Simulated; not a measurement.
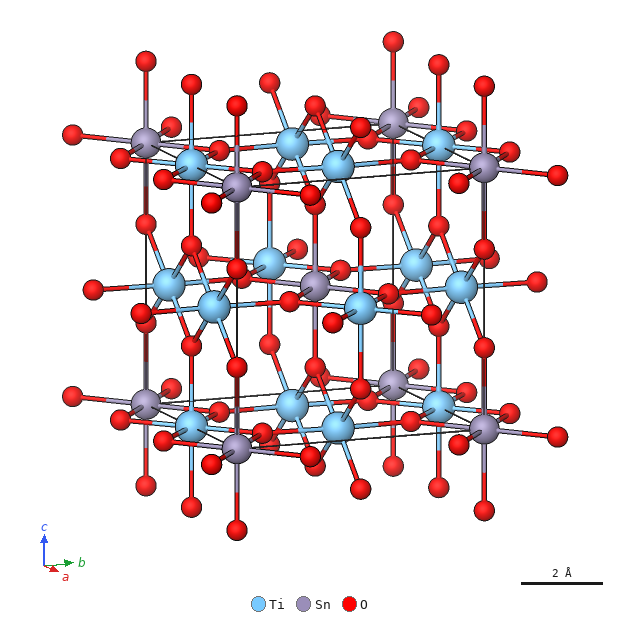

A ball-and-stick rendering, viewed slightly off an axis. Thin lines show the conventional unit cell, with boundary atoms drawn in all their periodic places. Some neighbours outside the box are added.

Ti3SnO8, space group Immm (No. 71), a = 6.065 Å, b = 6.639 Å, c = 6.643 Å, α = 90.00°, β = 90.00°, γ = 90.00°. The model was built from a structure type filled with these elements by a generator (whether the compound takes this form wasn't checked). Earlier steps of the study may have refined or changed the cell and positions. A calculation with the program used it as input.

This one geometry was computed with an electronic-structure code (DFT, plane waves, PAW) at three levels of theory: PBE, r2SCAN and PBE+U (U_eff = 4.00 eV on Ti d).

Which level gives the highest pressure at this volume, and what does that say about its equilibrium volume?

Answer. Highest: PBE+U (U_eff = 4.00 eV on Ti d) (2.3 GPa), which points to the largest equilibrium volume. Lowest, with the smallest volume: r2SCAN (-6.0 GPa). Levels within 0.5 GPa of each other can't be told apart.

How does the band gap change with the level of theory?

Answer. PBE: a gap of 1.71 eV, direct; r2SCAN: a gap of 2.14 eV, direct; PBE+U (U_eff = 4.00 eV on Ti d): a gap of 2.16 eV, direct.

Collect the results in a table.

Answer.
| level | cutoff (eV) | k-mesh of the run's cell | gap (eV) | pressure (GPa) |
| --- | --- | --- | --- | --- |
| PBE | 420 | 6×6×6 | 1.71 | 0.0 |
| r2SCAN | 500 | 6×6×6 | 2.14 | -6.0 |
| PBE+U (U_eff = 4.00 eV on Ti d) | 420 | 6×6×6 | 2.16 | 2.3 |

Gaps are taken on the k-mesh, the band path or extra points of each run.

Wall times with 12 atoms in the input: PBE+U single point, 34 s; PBE single point, 43 s; r2SCAN single point, 45 s. They ran on 4 threads of Intel Xeon at 2.7 GHz. Launch command: `dft run input.yaml --threads 4 --pin off --max-ram 8192MiB --backend cpu --events-out ev --progress --plain --runs-dir out`. The times give a sense of scale, and aren't a controlled comparison. The hosts were shared with other jobs. The program was a development build.
